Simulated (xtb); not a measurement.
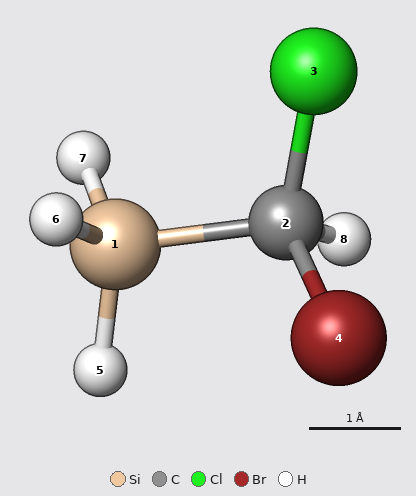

The structure as given in the input (ball-and-stick view, seen at a tilt; atoms are numbered from 1 in the order of the input). Bond lengths as drawn: Br–C 1.96 Å, C–Cl 1.78 Å, C–H 1.09 Å, C–Si 1.93 Å and H–Si 1.46 Å.

## Geometry relaxation of CH₄BrClSi (part 1 of 2)

CH₄BrClSi, SMILES [SiH3]C(Cl)Br, computed with GFN2-xTB (xtb 6.7.1 later snapshot).

The geometry comes from this level: GFN2-xTB.

The program's output:
```
* xtb version 6.7.1
   ID    Z sym.   atoms
    1   14 Si     1
    2    6 C      2
    3   17 Cl     3
    4   35 Br     4
    5    1 H      5-8

           -------------------------------------------------
          |                Calculation Setup                |
           -------------------------------------------------

          program call               : xtb -o tight --gfn2 -- mol.xyz
          coordinate file            : mol.xyz
          omp threads                :                     1

           -------------------------------------------------
          |                 G F N 2 - x T B                 |
           -------------------------------------------------

      * Hamiltonian:
        H0-scaling (s, p, d)           1.850000    2.230000    2.230000
        zeta-weighting                 0.500000
      * Dispersion:
        s8                             2.700000
        a1                             0.520000
        a2                             5.000000
        s9                             5.000000
      * Repulsion:
        kExp                           1.500000    1.000000
        rExp                           1.000000
      * Coulomb:
        alpha                          2.000000
        third order                    shell-resolved
        anisotropic                    true
        a3                             3.000000
        a5                             4.000000
        cn-shift                       1.200000
        cn-exp                         4.000000
        max-rad                        5.000000

          ...................................................
          :                      SETUP                      :
          :.................................................:
          :  # basis functions                  38          :
          :  # atomic orbitals                  35          :
          :  # shells                           15          :
          :  # electrons                        26          :
          :  max. iterations                   250          :
          :  Hamiltonian                  GFN2-xTB          :
          :  restarted?                      false          :
          :  GBSA solvation                  false          :
          :  PC potential                    false          :
          :  electronic temp.          300.0000000     K    :
          :  accuracy                    1.0000000          :
          :  -> integral cutoff          0.2500000E+02      :
          :  -> integral neglect         0.1000000E-07      :
          :  -> SCF convergence          0.1000000E-05 Eh   :
          :  -> wf. convergence          0.1000000E-03 e    :
          :  Broyden damping             0.4000000          :
          :  net charge                          0          :
          :  unpaired electrons                  0          :
          ...................................................

 iter      E             dE          RMSdq      gap      omega  full diag
   1    -14.4934027 -0.144934E+02  0.776E+00    4.77       0.0  T
   2    -14.5867177 -0.933150E-01  0.525E+00    4.10       1.0  T
   3    -14.5885089 -0.179114E-02  0.238E+00    4.34       1.0  T
   4    -14.5938886 -0.537975E-02  0.184E+00    4.27       1.0  T
   5    -14.5950710 -0.118237E-02  0.816E-01    4.28       1.0  T
   6    -14.5954520 -0.381037E-03  0.285E-01    4.28       1.0  T
   7    -14.5955424 -0.903778E-04  0.228E-01    4.26       1.0  T
   8    -14.5956361 -0.937230E-04  0.137E-01    4.27       1.0  T
   9    -14.5956801 -0.439949E-04  0.547E-02    4.27       1.0  T
  10    -14.5956872 -0.712481E-05  0.219E-02    4.27       1.6  T
  11    -14.5956882 -0.101568E-05  0.169E-02    4.27       2.1  T
  12    -14.5956892 -0.952002E-06  0.683E-03    4.27       5.2  T
  13    -14.5956893 -0.124577E-06  0.221E-03    4.27      16.0  T
  14    -14.5956893 -0.503481E-08  0.136E-03    4.27      26.0  T
  15    -14.5956893 -0.358993E-08  0.570E-04    4.27      62.0  T
  16    -14.5956893 -0.406617E-09  0.201E-04    4.27     175.5  T

   *** convergence criteria satisfied after 16 iterations ***

         #    Occupation            Energy/Eh            Energy/eV
      -------------------------------------------------------------
         1        2.0000           -1.0704959             -29.1297
       ...           ...                  ...                  ...
         7        2.0000           -0.4845402             -13.1850
         8        2.0000           -0.4638665             -12.6224
         9        2.0000           -0.4628432             -12.5946
        10        2.0000           -0.4348195             -11.8320
        11        2.0000           -0.4293205             -11.6824
        12        2.0000           -0.4169041             -11.3445
        13        2.0000           -0.4045797             -11.0092 (HOMO)
        14                         -0.2477746              -6.7423 (LUMO)
        15                         -0.2153888              -5.8610
        16                         -0.2097437              -5.7074
        17                         -0.2083806              -5.6703
        18                         -0.1666629              -4.5351
       ...                                ...                  ...
        35                          0.6704279              18.2433
      -------------------------------------------------------------
                  HL-Gap            0.1568051 Eh            4.2669 eV
             Fermi-level           -0.3261772 Eh           -8.8757 eV

 SCC (total)                   0 d,  0 h,  0 min,  0.006 sec
 SCC setup                      ...        0 min,  0.000 sec (  0.906%)
 Dispersion                     ...        0 min,  0.000 sec (  0.370%)
 classical contributions        ...        0 min,  0.000 sec (  0.081%)
 integral evaluation            ...        0 min,  0.001 sec ( 12.346%)
 iterations                     ...        0 min,  0.004 sec ( 65.298%)
 molecular gradient             ...        0 min,  0.001 sec ( 20.033%)
 printout                       ...        0 min,  0.000 sec (  0.805%)

         :::::::::::::::::::::::::::::::::::::::::::::::::::::
         ::                     SUMMARY                     ::
         :::::::::::::::::::::::::::::::::::::::::::::::::::::
         :: total energy             -14.531800676098 Eh    ::
         :: gradient norm              0.000713244857 Eh/a0 ::
         :: HOMO-LUMO gap              4.266882829045 eV    ::
         ::.................................................::
         :: SCC energy               -14.595686029269 Eh    ::
         :: -> isotropic ES            0.023049258940 Eh    ::
         :: -> anisotropic ES         -0.000408349580 Eh    ::
         :: -> anisotropic XC         -0.003129289593 Eh    ::
         :: -> dispersion             -0.006205618357 Eh    ::
         :: repulsion energy           0.063885353171 Eh    ::
         :: add. restraining           0.000000000000 Eh    ::
         :: total charge              -0.000000000000 e     ::
         :::::::::::::::::::::::::::::::::::::::::::::::::::::

      -----------------------------------------------------------
     |                   =====================                   |
     |                        A N C O P T                        |
     |                   =====================                   |
     |               Approximate Normal Coordinate               |
     |                Rational Function Optimizer                |
      -----------------------------------------------------------

          ...................................................
          :                      SETUP                      :
          :.................................................:
          :   optimization level             tight          :
          :   max. optcycles                   200          :
          :   ANC micro-cycles                  20          :
          :   degrees of freedom                18          :
          :.................................................:
          :   RF solver                   davidson          :
          :   write xtbopt.log                true          :
          :   linear?                        false          :
          :   energy convergence         0.1000000E-05 Eh   :
          :   grad. convergence          0.8000000E-03 Eh/α :
          :   maximum RF displ.          1.0000000          :
          :   Hlow (freq-cutoff)         0.1000000E-01      :
          :   Hmax (freq-cutoff)         5.0000000          :
          :   S6 in model hess.         20.0000000          :
          ...................................................

generating ANC from exact Hessian ...
Using Lindh-Hessian (1995)
 Shifting diagonal of input Hessian by    7.6233718135297595E-003
 Lowest  eigenvalues of input Hessian
    0.000000    0.000000    0.000000    0.000000    0.000000    0.000000
    0.010000    0.012808    0.016533    0.019210    0.023057    0.027800
    0.031375    0.037287    0.042072    0.059741    0.090597    0.227254
 Highest eigenvalues
    0.362691    0.611199    0.625673    0.633811    0.903906    1.021174

........................................................................
.............................. CYCLE    1 ..............................
........................................................................

 iter      E             dE          RMSdq      gap      omega  full diag
   1    -14.5956893 -0.145957E+02  0.598E-05    4.27       0.0  T
   2    -14.5956893 -0.358646E-11  0.453E-05    4.27     780.5  T
   3    -14.5956893 -0.113864E-11  0.310E-05    4.27    1140.6  T
     SCC iter.                  ...        0 min,  0.001 sec
     gradient                   ...        0 min,  0.001 sec
 * total energy  :   -14.5318007 Eh     change       -0.5304379E-10 Eh
   gradient norm :     0.0007128 Eh/α   predicted     0.0000000E+00 (-100.00%)
   displ. norm   :     0.0125325 α      lambda       -0.2508880E-05
   maximum displ.:     0.0075068 α      in ANC's #5, #1, #8, ...

   *** GEOMETRY OPTIMIZATION CONVERGED AFTER 1 ITERATIONS ***

------------------------------------------------------------------------
 total energy gain   :        -0.0000000 Eh       -0.0000 kcal/mol
 total RMSD          :         0.0000000 a0        0.0000 Å
 total power (kW/mol):        -0.0000001 (step)   -0.0000 (real)
------------------------------------------------------------------------

 ANCopt (total)                0 d,  0 h,  0 min,  0.003 sec
 optimizer setup                ...        0 min,  0.000 sec (  1.519%)
 model hessian                  ...        0 min,  0.000 sec (  6.640%)
 ANC generation                 ...        0 min,  0.000 sec (  1.986%)
 coordinate transformation      ...        0 min,  0.000 sec (  0.280%)
 single point calculation       ...        0 min,  0.003 sec ( 84.065%)
 optimization log               ...        0 min,  0.000 sec (  1.492%)
 hessian update                 ...        0 min,  0.000 sec (  0.022%)
 rational function              ...        0 min,  0.000 sec (  2.723%)

================
 final structure:
================
8
 xtb: 6.7.1
Si          -0.21244000000000        0.91098000000000        0.42972000000000
C            0.32790000000000       -0.71301000000000       -0.45287000000000
Cl           1.04549000000000       -1.82524000000000        0.73889000000000
Br          -1.23993000000000       -1.52470000000000       -1.29500000000000
H           -0.79389000000000        1.75801000000000       -0.60786000000000
H           -1.18890000000000        0.51395000000000        1.43673000000000
H            1.00689000000000        1.47172000000000        1.00375000000000
H            1.05489000000000       -0.59171000000000       -1.25335000000000

 Bond Distances (Angstroems)
 ---------------------------
Si1-C2=1.9257        Si1-H5=1.4602        Si1-H6=1.4578        Si1-H7=1.4597        C2-Si1=1.9257        C2-Cl3=1.7811
C2-Br4=1.9560        C2-H8=1.0881         Cl3-C2=1.7811        Br4-C2=1.9560        H5-Si1=1.4602        H6-Si1=1.4578
H7-Si1=1.4597        H8-C2=1.0881
 C  H  Rav=1.0881 sigma=0.0000  Rmin=1.0881  Rmax=1.0881     1
 Si H  Rav=1.4592 sigma=0.0010  Rmin=1.4578  Rmax=1.4602     3
 Si C  Rav=1.9257 sigma=0.0000  Rmin=1.9257  Rmax=1.9257     1
 Cl C  Rav=1.7811 sigma=0.0000  Rmin=1.7811  Rmax=1.7811     1
 Br C  Rav=1.9560 sigma=0.0000  Rmin=1.9560  Rmax=1.9560     1

 selected bond angles (degree)
 --------------------
H5-Si1-C2=105.98               H6-Si1-C2=105.95               H6-Si1-H5=112.46               H7-Si1-C2=105.65
H7-Si1-H5=112.91               H7-Si1-H6=113.11               Cl3-C2-Si1=109.45              Br4-C2-Si1=108.81
Br4-C2-Cl3=110.60              H8-C2-Si1=115.51               H8-C2-Cl3=107.02               H8-C2-Br4=105.37

 selected dihedral angles (degree)
```

Timing: the xtb run behind this (8 atoms in its input) took 0.03 s of wall time on one thread of Arm Neoverse V2. Launch command: `xtb -o tight --gfn2 -- mol.xyz > out.txt 2> xtb.err`. The host was shared with other jobs, which can slow a run.
